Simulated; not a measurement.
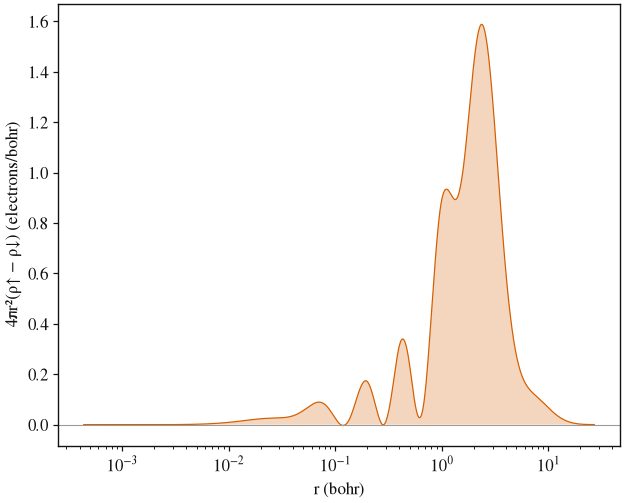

The neutral moscovium atom in the configuration [Rn] 5f14 6d9 7s2 7p3 7d1 (high spin). Level of theory: scalar-relativistic Kohn-Sham, PBE, spin-polarised, spherical densities, point nucleus. Computed with the in-house radial solver.

The plot shows the radial spin density.

Describe it and give its main numbers.

Answer. The curve integrates to 5 unpaired electrons, held by 6d (+1), 7p (+3) and 7d (+1). Its largest value, 1.59 electrons/bohr, lies near r = 2.4 bohr. Regions of the opposite sign are negligible.

The run behind this took 0.53 s of wall time on one thread (processor not recorded).
